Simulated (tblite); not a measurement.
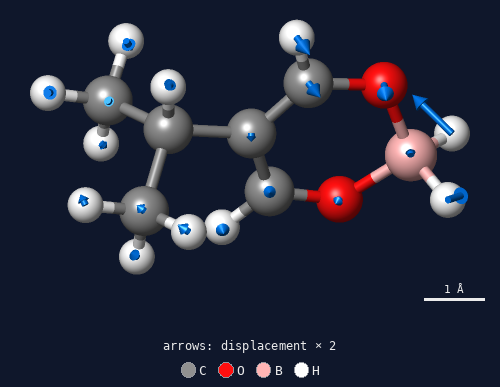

A relaxation of C6H11BO2. The starting structure is drawn; blue arrows show the displacements, 2 times their true length. The two geometries are superimposed by the best rigid fit.

A ball-and-stick model, seen at a tilt.

Computed with GFN2-xTB geometry optimisation, gas phase in tblite 0.8.0. 

Which element moves most?

Answer. Hydrogen: up to 0.47 Å, against 0.27 Å for oxygen.

Describe the change and its energy.

Answer. After 68 geometry steps the energy has fallen by 70.4 kJ/mol. The atom that moves furthest after the best rigid fit is an H atom (0.47 Å). By element the largest moves are H 0.47 Å, O 0.27 Å, C 0.18 Å, B 0.07 Å. Some distances before and after: C–O 1.396 → 1.261 Å, C–C 1.500 → 1.394 Å, C–C 1.326 → 1.393 Å, B–O 1.502 → 1.543 Å. Among the angles between lasting bonds that change: H–B–H 109.0° → 115.9°, C–C–O 121.9° → 125.8°, O–C–H 118.6° → 114.9°. Among other motions, torsion angles change about B–O by about 25°. The run took 1.7 s on 1 thread of Intel(R) Xeon(R) Processor @ 2.50GHz, with other jobs on the host.
